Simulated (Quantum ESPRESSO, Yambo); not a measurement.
# Quasiparticle gap of WS2 (2H monolayer) in Yambo, part 2 of 2

Wanted: ground state, empty states, screening and self-energy for WS2 (2H monolayer).

Quantum ESPRESSO 7.5 and Yambo 5.3.0; PBE and many-body steps on it, plane waves. Known limits of the many-body steps: not at the basis limit; no spin-orbit coupling.

So far. Step 2 (Ground state): The gap is direct, at (0.333, 0.333, 0.000). Step 3 (Empty states on the mesh, 6×6×1 mesh, 79 bands): On this mesh the gap is 1.811 eV.

## 4. Conversion and set-up

This step: Yambo 5.3.0; conversion and set-up on PBE, plane waves, norm-conserving pseudopotentials.

The states are converted to the many-body program's format and the q mesh is built.

On the command line:

```console
(cd o/x.save; p2y > p2y.log; mv SAVE ../..); yambo > setup.log
```

Log:

```text
 Yambo, version 5.3.0

 [02] CORE Variables Setup
 =========================

  [02.01] Unit cells
  ==================

  Cell kind             :  HCP
  Atoms in the cell     :  W  S
  number of W  atoms    :  1
  number of S  atoms    :  2

  List of atomic masses
  Mass of W     :  183.8400
  Mass of S     :  32.06000

  List of atomic coordinates    : [cc]
  W1       : -0.36411E-09   3.4771       15.118      order 1
  S1       :   3.01121   1.73853  18.08734  order 2
  S2       :   3.01121   1.73853  12.14827  order 3

  Alat factors          :   6.02243   5.21558  30.23562 [a.u.]
  Direct lattice volume :  949.7137 [a.u.]
  Direct lattice vectors:  A[ 1 ]  A[ 2 ]  A[ 3 ]
   A[ 1 ]:  1.000000  0.000000  0.000000  [iru]
   6.022428  0.000000  0.000000  [cc]
   A[ 2 ]: -0.500000  1.000000  0.000000  [iru]
  -3.011214  5.215576  0.000000  [cc]
   A[ 3 ]:  0.000000  0.000000  1.000000  [iru]
    0.00000   0.00000  30.23562  [cc]

  Recip. lattice volume :  0.261184 [a.u.]
  Recip. lattice vectors:  B[ 1 ]  B[ 2 ]  B[ 3 ]
   B[ 1 ]:  1.000000  0.500000  0.000000  [iku]
   1.043298  0.602348 -0.000000  [cc]
   B[ 2 ]:  0.000000  1.000000  0.000000  [iku]
   0.000000  1.204696  0.000000  [cc]
   B[ 3 ]:  0.000000  0.000000  1.000000  [iku]
   0.000000 -0.000000  0.207807  [cc]

  [02.02] Symmetries
  ==================

  Inversion symmetry    : yes
  Spatial inversion     : no
  Inversion index       :  13
  K-space Time-reversal : yes
  Magnetic symmetries   : no
  Time-reversal derived K-space symmetries:  13  24
  Group table correct   : yes
  Symmetries units      :  [cc]

   [S  1]:   1.0000       0.0000       0.0000      0.34444E-16   1.0000       0.0000       0.0000       0.0000       1.0000
   [S  2]:  -1.0000       0.0000       0.0000     -0.36232E-10   1.0000       0.0000       0.0000       0.0000      -1.0000
   [S  3]: -0.500000  0.866025  0.000000 -0.866025 -0.500000  0.000000  0.000000  0.000000  1.000000
[...]
[S  9]: -0.500000 -0.866025  0.000000  0.866025 -0.500000  0.000000  0.000000  0.000000 -1.000000
   [S 10]: -0.500000  0.866025  0.000000 -0.866025 -0.500000  0.000000  0.000000  0.000000 -1.000000
     [... 12 further rows ...]
   [S*23]: -0.500000 -0.866025 -0.000000 -0.866025  0.500000 -0.000000 -0.000000 -0.000000 -1.000000
   [S*24]: -0.500000  0.866025 -0.000000  0.866025  0.500000 -0.000000 -0.000000 -0.000000 -1.000000

  [02.03] Reciprocal space
  ========================

  nG shells         :  3087
  nG charge         :   62407
  nG WFs            :   9967
  nC WFs            :   7875
  G-vecs. in first 80 shells:  [ Number ]
    1   3   5   7   9  11  17  29  31
    43   55   57   69   81   83   95   97  109
   121  123  129  141  153  165  177  189  191
[...]
767   779   791   803   815   839   851   863
  ...
  Shell energy in first 80 shells:  [ mHa ]
[...]
K/Q-points units:
  rlu = crystal or reduced units; cc = cartesian coordinates; iku = interal k-units

  K [1]          [rlu]:  0.000000  0.000000  0.000000
         WF components:   7833
  K [2]          [rlu]:  0.000000  0.166667  0.000000
         WF components:   7875
  K [3]          [rlu]:  0.000000  0.333333  0.000000
         WF components:   7849
  K [4]          [rlu]:  0.000000 -0.500000  0.000000
         WF components:   7782
  K [5]          [rlu]:  0.166667  0.166667  0.000000
         WF components:   7857
  K [6]          [rlu]:  0.166667  0.333333  0.000000
         WF components:   7798
  K [7]          [rlu]:  0.333333  0.333333  0.000000
         WF components:   7764

  [02.05] Energies & Occupations
  ==============================

  [X] === General ===
  [X] Electronic Temperature                        :  0.000000  0.000000 [eV K]
  [X] Bosonic    Temperature                        :  0.000000  0.000000 [eV K]
  [X] Finite Temperature mode                       : no
  [X] El. density                                   :  0.18475E+24 [cm-3]
  [X] Fermi Level                                   :  0.647894 [eV]

  [X] === Gaps and Widths ===
  [X] Conduction Band Min                           :  1.811259 [eV]
  [X] Valence Band Max                              :  0.000000 [eV]
  [X] Filled Bands                                  :  13
  [X] Empty Bands                                   :   14   79
  [X] Direct Gap                                    :  1.811259 [eV]
  [X] Direct Gap localized at k                     :   7
  [X] Indirect Gap                                  :  1.811259 [eV]
  [X] Indirect Gap between kpts                     :   7   7
  [X] Last valence band width                       :  1.187907 [eV]
  [X] 1st conduction band width                     :  1.058884 [eV]

  E @ K [1]:  [eV]
  -74.05814 -38.28787 -38.13647 -38.13647 -14.73115 -13.10969  -6.31897  -2.83783
[...]
occ @ K [1]
[...]
E @ K [2]:  [eV]
[...]
occ @ K [2]
[...]
E @ K [3]:  [eV]
[...]
occ @ K [3]
[...]
E @ K [4]:  [eV]
[...]
occ @ K [4]
[...]
E @ K [5]:  [eV]
[...]
occ @ K [5]
[...]
E @ K [6]:  [eV]
[...]
occ @ K [6]
[...]
E @ K [7]:  [eV]
[...]
occ @ K [7]
[...]
0.000000  0.000000  0.000000  0.000000  0.000000  0.000000  0.000000  0.000000
   0.000000  0.000000  0.000000  0.000000  0.000000  0.000000  0.000000  0.000000

 [03] Transferred momenta grid and indexing
 ==========================================

 IBZ Q-points                                      :   7
 BZ  Q-points                                      :   36

 K/Q-points units:
 rlu = crystal or reduced units; cc = cartesian coordinates; iku = interal k-units

 Q [1]          [rlu]:  0.000000  0.000000  0.000000
 Q [2]          [rlu]:  0.66288E-17  0.16667       0.0000
 Q [3]          [rlu]:  0.13258E-16  0.33333       0.0000
 Q [4]          [rlu]: -0.19887E-16 -0.50000       0.0000
 Q [5]          [rlu]:  0.166667  0.166667  0.000000
 Q [6]          [rlu]:  0.166667  0.333333  0.000000
 Q [7]          [rlu]:  0.333333  0.333333  0.000000

  [03.01] X indexes
  =================

   [03.01.01] Sigma indexes
   ========================

 [06] Game Over & Game summary
```

## 5. Screening and self-energy, 6×6×1 mesh, 79 bands, screening to 108.8 eV

Now the one-shot GW correction: screening in the RPA, then the self-energy of the levels asked for.

This step: G0W0 on PBE, plane waves, norm-conserving pseudopotentials.

gw1.in

```
HF_and_locXC
gw0
dyson
ppa
em1d
rim_cut
rim_w
RandQpts= 3000000
RandGvec= 100 RL
CUTGeo= "slab z"
RandGvecW= 9 RL
EXXRLvcs= 62 Ry
VXCRLvcs= 248 Ry
Chimod= "HARTREE"
% BndsRnXp
 1 | 79 |
%
NGsBlkXp= 8 Ry
% LongDrXp
 1 | 1 | 0 |
%
% GbndRnge
 1 | 79 |
%
DysSolver= "n"
ExtendOut
PPAPntXp= 27.21138 eV
% QPkrange
 7 | 7 | 12 | 15 |
 1 | 1 | 12 | 15 |
%
```

On the command line:

```console
OMP_NUM_THREADS=2 mpirun -n 4 yambo -F gw1.in -J gw1 -C gw1 > gw1.log
```

Log:

```text
 Yambo, version 5.3.0

 [02] CORE Variables Setup
 =========================

  [... cell, symmetries and grids as in the set-up ...]

  [02.05] Energies & Occupations
  ==============================

  [X] === General ===
  [X] Electronic Temperature                        :  0.000000  0.000000 [eV K]
  [X] Bosonic    Temperature                        :  0.000000  0.000000 [eV K]
  [X] Finite Temperature mode                       : no
  [X] El. density                                   :  0.18475E+24 [cm-3]
  [X] Fermi Level                                   :  0.647894 [eV]

  [X] === Gaps and Widths ===
  [X] Conduction Band Min                           :  1.811259 [eV]
  [X] Valence Band Max                              :  0.000000 [eV]
  [X] Filled Bands                                  :  13
  [X] Empty Bands                                   :   14   79
  [X] Direct Gap                                    :  1.811259 [eV]
  [X] Direct Gap localized at k                     :   7
  [X] Indirect Gap                                  :  1.811259 [eV]
  [X] Indirect Gap between kpts                     :   7   7
  [X] Last valence band width                       :  1.187907 [eV]
  [X] 1st conduction band width                     :  1.058884 [eV]

 [03] Transferred momenta grid and indexing
 ==========================================

 IBZ Q-points                                      :   7
 BZ  Q-points                                      :   36

 K/Q-points units:
 rlu = crystal or reduced units; cc = cartesian coordinates; iku = interal k-units

 Q [1]          [rlu]:  0.000000  0.000000  0.000000
 Q [2]          [rlu]:  0.66288E-17  0.16667       0.0000
 Q [3]          [rlu]:  0.13258E-16  0.33333       0.0000
 Q [4]          [rlu]: -0.19887E-16 -0.50000       0.0000
 Q [5]          [rlu]:  0.166667  0.166667  0.000000
 Q [6]          [rlu]:  0.166667  0.333333  0.000000
 Q [7]          [rlu]:  0.333333  0.333333  0.000000

 [04] Coloumb potential Random Integration (RIM)
 ===============================================

 Performing RIM of v_slab

  [04.01] RIM initialization
  ==========================

  * Diagonal components only detected *

  8 x (sBL volume)        :  0.058041 [a.u.]
  sBZ random points       :  3000000
  Points outside the sBZ  :  24001124
  RL volume               :  0.261184 [a.u.]
  Integrated volume       :  0.261172 [a.u.]

  [04.02] RIM integrals
  =====================

  Gamma point sphere radius             :  0.047145 [a.u.]
  Points outside the sphere             :  2398760
  [Int_sBZ(q=0) 1/q^2]*(Vol_sBZ)^(-1/3) =:  7.613993
                                 should be <:  7.795600

  Summary of Coulomb integrals for non-metallic bands |Q|[au] RIM/Bare

  Q [1] 0.100000E-4 0.976704 * Q [2] 0.200783 1.065498
  Q [5] 0.347766 1.040294 * Q [3] 0.401565 1.032268
  Q [6] 0.531221 1.019605 * Q [4] 0.602348 1.015722
  Q [7] 0.695532 1.011513
  Non-periodic chartesian directions : none
  Optical renormalization            :  30.23562 [au]
  Polarizability dimension           : length

 [05] Coloumb potential CutOffslab
 =================================

 Cut directionsZ
 Slab Cutoff:Z
 Symmetry test passed : yes

 [06] Dipoles
 ============

  [06.01] Setup: observables and procedures
  =========================================

  [WARNING] [x,Vnl] slows the Dipoles computation. To neglect it rename the ns.kb_pp file

 [07] Dynamic Dielectric Matrix (PPA)
 ====================================

 [WR./gw1//ndb.pp]---------------------------------------------------------------
  Brillouin Zone Q/K grids (IBZ/BZ)                :    7   36    7   36
  RL vectors                                       :   9989 [WF]
  Coulomb cutoff potential                         : slab z
  Electronic Temperature                           :  0.000000 [K]
  Bosonic    Temperature                           :  0.000000 [K]
  PPA    diel. fun.  energies                      : Perdew, Burke & Ernzerhof(X)+Perdew, Burke & Ernzerhof(C)
  wavefunctions                                    : Perdew, Burke & Ernzerhof(X)+Perdew, Burke & Ernzerhof(C)
  Global Gauge                                     : length
  X matrix size                                    :   383
  X band range                                     :    1   79
  X e/h energy range                               : -1.000000 -1.000000 [eV]
  X Time ordering                                  : R
  X Hxc Kernel                                     : HARTREE
  X Drude frequency                                :  0.000000  0.000000
  X poles                                          :  100.0000 [o/o]
  RL vectors in the sum                            :   9989
  [r,Vnl] included                                 : yes
  Field direction                                  :  0.707107E-5  0.707107E-5   0.00000
  BZ energy Double Grid                            : no
  BZ energy DbGd points                            : 0
  BZ Q point size factor                           : -1.000000
  X Optical Averaged directions                    : none

 [08] Local Exchange-Correlation + Non-Local Fock
 ================================================

 [VXC] Plane waves :   62407
 [EXS] Plane waves :   7845

 QP @ state[ 1 ] K range:  1  1
 QP @ state[ 1 ] b range:  12  15
 QP @ state[ 2 ] K range:   7   7
 QP @ state[ 2 ] b range:  12  15

 [xc] Functional : Perdew, Burke & Ernzerhof(X)+Perdew, Burke & Ernzerhof(C)
 [xc] LIBXC used to calculate xc functional
  PP Number of Atomic Species                      :  2
  NLCC RL compoments                               :   62407
  PP Number of Atomic Species                      :  2
  NLCC RL compoments                               :   62407

 [xc] E_xc :  -12.19832 [Ha]
      E_xc :  -24.39663 [Ry]

  Local XC kind (lXC) : Perdew, Burke & Ernzerhof(X)+Perdew, Burke & Ernzerhof(C)
  Non-Local XC kind (nlXC) : Hartree-Fock

  Corrections @ K [1] :  [eV]
 <12|nlXC|12> = -17.23689  0.76905E-17 <12|lXC|12> = -15.38888 -0.18882E-15
 <13|nlXC|13> = -15.23686  0.48665E-17 <13|lXC|13> = -14.44280 -0.37763E-15
 <14|nlXC|14> = -10.51536 -0.33080E-17 <14|lXC|14> = -15.14438  0.18882E-15
 <15|nlXC|15> = -10.51536 -0.12077E-17 <15|lXC|15> = -15.14438 -0.71862E-31

  Corrections @ K [7] :  [eV]
 <12|nlXC|12> = -17.29223  0.11148E-16 <12|lXC|12> = -14.09721 -0.94408E-16
 <13|nlXC|13> = -15.66393  0.32281E-17 <13|lXC|13> = -15.21957  0.47204E-16
 <14|nlXC|14> = -12.01463 -0.56345E-17 <14|lXC|14> = -16.30513 -0.18882E-15
 <15|nlXC|15> = -9.216051  0.28519E-17 <15|lXC|15> = -14.23285  0.94408E-16

  [08.01] Hartree-Fock occupations report
  =======================================

  [Hartree-Fock] === General ===
  [Hartree-Fock] Electronic Temperature             :  0.000000  0.000000 [eV K]
  [Hartree-Fock] Bosonic    Temperature             :  0.000000  0.000000 [eV K]
  [Hartree-Fock] Finite Temperature mode            : no
  [Hartree-Fock] El. density                        :  0.18475E+24 [cm-3]
  [Hartree-Fock] Fermi Level                        :  0.647894 [eV]

  [Hartree-Fock] === Gaps and Widths ===
  [Hartree-Fock] Conduction Band Min                :  2.020746 [eV]
  [Hartree-Fock] Valence Band Max                   : -0.362449 [eV]
  [Hartree-Fock] Filled Bands                       :  13
  [Hartree-Fock] Empty Bands                        :   14   79
  [Hartree-Fock] Direct Gap                         :  2.714865 [eV]
  [Hartree-Fock] Direct Gap localized at k          :  2
  [Hartree-Fock] Indirect Gap                       :  2.383195 [eV]
  [Hartree-Fock] Indirect Gap between kpts          :   2   5
  [Hartree-Fock] Last valence band width            :  0.825458 [eV]
  [Hartree-Fock] 1st conduction band width          :  5.478410 [eV]

 [09] Dyson equation: Newton solver
 ==================================

  [09.01] RIM-W interpolation
  ===========================

  [WARNING] RIM-W works only for 2D semiconductors with slab cutoff
  Found compatible q grid: 2D
  q_min[ 1 ]:  0.16667      0.61336E-11   0.0000     [rlu]
   0.166667  0.083333  0.000000 [iku]
  q_min[ 2 ]:  0.66288E-17  0.16667       0.0000     [rlu]
   0.66288E-17  0.16667       0.0000     [iku]
  G-vectors :   9
  G-vectors loaded:   65
  Number of interpolated frequencies:  2

  Evaluating coefficients q = 0
  Evaluating coefficients q = 0

  [09.02] RIM-W integrals
  =======================

  8 x (sBL volume)        :  0.058041 [a.u.]
  sBZ random points       :  3000000
  Points outside the sBZ  :  24001124
  RL volume               :  0.261184 [a.u.]
  Integrated volume       :  0.261172 [a.u.]

  [09.03] RIM integrals
  =====================

  Comparison between head Wc = W - v averages: < Wc > [au] RIM-W/RIM

   < -Wc [Q = 1] > 0.412033E-1 0.568083E-4 * < -Wc [Q = 2] > 0.005230 0.005015
   < -Wc [Q = 3] > 0.904004E-3 0.885848E-3 * < -Wc [Q = 4] > 0.304721E-3 0.301450E-3
   < -Wc [Q = 5] > 0.001319 0.001285 * < -Wc [Q = 6] > 0.430533E-3 0.425553E-3
   < -Wc [Q = 7] > 0.205238E-3 0.203864E-3

  Comparison between head Wc = W - v averages: < Wc > [au] RIM-W/RIM

   < -Wc [G = 1,G`=0] > 0.412033E-1 0.568083E-4 * < -Wc [G = 2,G`=0] >-0.002897 0.000000
   < -Wc [G = 3,G`=0] >-0.002897 0.000000 * < -Wc [G = 4,G`=0] > 0.516835E-4  0.00000
   < -Wc [G = 5,G`=0] > 0.516835E-4  0.00000 * < -Wc [G = 6,G`=0] > 0.161892E-3  0.00000
   < -Wc [G = 7,G`=0] > 0.161892E-3  0.00000 * < -Wc [G = 8,G`=0] >-0.378507E-4  0.00000
   < -Wc [G = 9,G`=0] >-0.378507E-4  0.00000

 [10] G0W0 (W PPA)
 =================

 [  GW  ] Bands range     :    1   79
 [GW/PPA] G damping       :  0.100000 [eV]

 QP @ state[ 1 ] K range:  1  1
 QP @ state[ 1 ] b range:  12  15
 QP @ state[ 2 ] K range:   7   7
 QP @ state[ 2 ] b range:  12  15

  Sc/G bands                                       :    1   79
  Sc/G damping                                     :  0.100000 ev
  Sc bands terminator                              : no
  Sx RL components                                 :   7845

  QP @ state[ 1 ] K range                          :  1  1
  QP @ state[ 1 ] b range                          :  12  15
  QP @ state[ 2 ] K range                          :   7   7
  QP @ state[ 2 ] b range                          :  12  15
  GF energies kind                                 : Perdew, Burke & Ernzerhof(X)+Perdew, Burke & Ernzerhof(C)
  GF WF`s kind                                     : Perdew, Burke & Ernzerhof(X)+Perdew, Burke & Ernzerhof(C)
  Xs energies kind                                 : Perdew, Burke & Ernzerhof(X)+Perdew, Burke & Ernzerhof(C)
  Xs WF`s kind                                     : Perdew, Burke & Ernzerhof(X)+Perdew, Burke & Ernzerhof(C)

 [14] Game Over & Game summary
```

Numbers from this step:

```
G0W0 gap on the points computed              : 2.857 eV
starting gap on the mesh                     : 1.811 eV
k of the valence top                         : 0.3333, 0.3333, 0
k of the conduction bottom                   : 0.3333, 0.3333, 0
least direct G0W0 gap on the computed points : 2.857 eV
Z at the valence top                         : 0.7547
Z at the conduction bottom                   : 0.7537
```

The gap on the mesh goes from 1.81 eV to 2.86 eV, a correction of +1.05 eV.

Limits: finite bands, cutoff and mesh; no spin-orbit coupling. v1 is the top filled band, c1 the lowest empty one. The levels before and after the correction (eV, zero at the valence-band top of each column):

|  | conduction bottom | valence top |
| --- | --- | --- |
| Kohn-Sham | 1.81 | 0.00 |
| G0W0 | 2.86 | 0.00 |

|  | level | energy (eV) |
| --- | --- | --- |
| Kohn-Sham | (0.333 0.333 0) v2 | -2.370 |
| Kohn-Sham | (0.333 0.333 0) v1 | 0.000 |
| Kohn-Sham | (0.333 0.333 0) c1 | 1.811 |
| Kohn-Sham | (0.333 0.333 0) c2 | 3.334 |
| G0W0 | (0.333 0.333 0) v2 | -2.950 |
| G0W0 | (0.333 0.333 0) v1 | 0.000 |
| G0W0 | (0.333 0.333 0) c1 | 2.857 |
| G0W0 | (0.333 0.333 0) c2 | 4.292 |

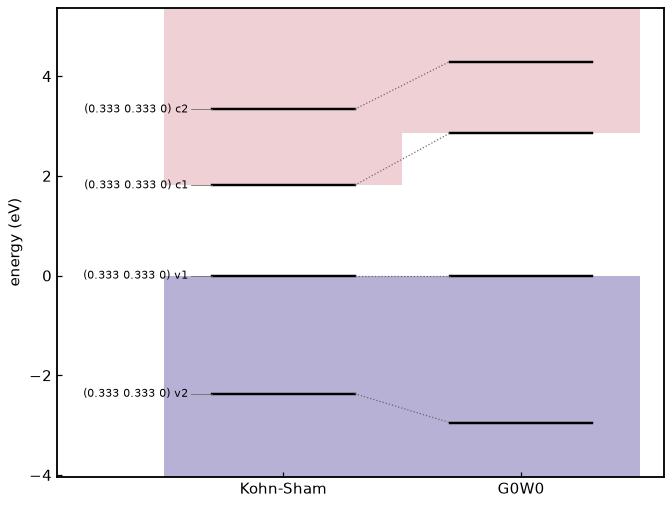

Levels before and after the correction. Shaded: valence and conduction bands.

## 6. Where the time went

Times are wall times on the hardware named with each run, good to a factor of about two.

| step | time | memory (GiB) |
| --- | --- | --- |
| ground state | 12 s | 0.75 |
| empty states on the mesh | 6.9 s | 0.61 |

## 7. Results

* PBE gap: 1.81 eV, direct
* G0W0 gap on the mesh: 2.86 eV
* GW settings: 6×6×1 mesh, 79 bands, screening to 108.8 eV, Godby-Needs plasmon pole
* known limits: not at the basis limit; no spin-orbit coupling

What this shows: G0W0 moves the gap on the mesh from 1.81 eV to 2.86 eV (+1.05 eV), with Z of 0.75 and 0.75 at the edges. Only 2 of the mesh's irreducible points were corrected, so a valley elsewhere could overtake. The dearest step here is «screening and self-energy». Against experiment, by G0W0@PBE: the direct gap of 2.86 eV lies +0.62 eV from the measured 2.238 ± 0.003 eV (electronic, 4 K, encapsulated, 2019); the gap of 2.86 eV lies +0.14 eV from the measured 2.72 eV (electronic, 87 K, on graphite, 2015); the gap of 2.86 eV lies +0.72 eV from the measured 2.14 eV (transport, 240 K, 2014); the direct gap of 2.86 eV lies +0.86 eV from the measured 2 eV (exciton, 2023); the direct gap of 2.86 eV lies +0.80 eV from the measured 2.0601 ± 0.0006 eV (exciton, encapsulated, 2024). An exciton line or allowed optical edge lies below the quasiparticle gap by the binding energy; a forbidden edge can push the onset above it. The computed sheet is free-standing; a substrate or cover screens it further and lowers both gap and binding, while the exciton line moves little. The calculation has static nuclei and no excitons; a measured gap holds zero-point and thermal motion, which mostly lowers it. A miss this large is more than these effects usually give: the weak screening of a free sheet binds excitons tightly, and optical edges lie far under the quasiparticle gap. With atoms this heavy the missing spin-orbit coupling can matter too. Bands and cutoff are finite, so the gap is not at the basis limit. The miss can reach some tenths of an eV and take either sign; the mesh is an error of its own. In the G0W0 run levels were corrected at 2 k points alone, so a gap called «on the mesh» is the least over those, and an edge elsewhere would be missed.

[Paths, hosts, dates, memory and timing lines, banners, echoed tables and standing remarks are left out of the program output.]

[Logs are printed without paths, hosts, clocks, repeated set-up lines and the standing remarks that a program may print on its own settings, such as how far it seeks lower states.]

[Runs of the session that timed out or met a known fault of the program may be left out.]

[Hosts, paths, dates, database ids (printed as entryN), source tags and the programs' standing remarks are cut or masked in the printed files.]
